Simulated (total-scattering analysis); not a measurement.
# Partial pair functions of liquid AlNi₃

The sample is liquid AlNi₃ at 2280 K, 500 atoms in a periodic box. The method: classical molecular dynamics, EAM Ni-Al-H potential (Angelo, Moody and Baskes, Modell. Simul. Mater. Sci. Eng. 3, 289 (1995)). The density is 6.12 g/cm³. All curves are averages over 5.2 ps.

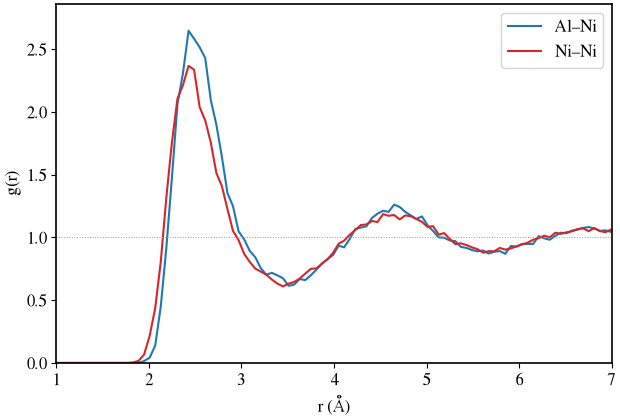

Al–Al is left out.

## Exercises

1. How far apart are the nearest Al–Ni neighbours?
2. Up to what distance does the first shell of Ni around Al reach?
3. Each Al has 10.41 Ni neighbours in that shell. The sample holds 25.0 % Al and 75.0 % Ni atoms. How many Al surround each Ni?

## Answers

1. 2.45 Å, where the Al–Ni curve has its first maximum.
2. To the first minimum, 3.58 Å.
3. 10.41 × 25.0/75.0 = 3.47, since both counts are of the same pairs.

Unless a measurement is named, the values are calculated.

Run time: 35 s on 1 thread of Intel Xeon 6975P-C (Granite Rapids), shared host (LAMMPS, dynamics of 58008 steps in all, AlNi3, 500 atoms).
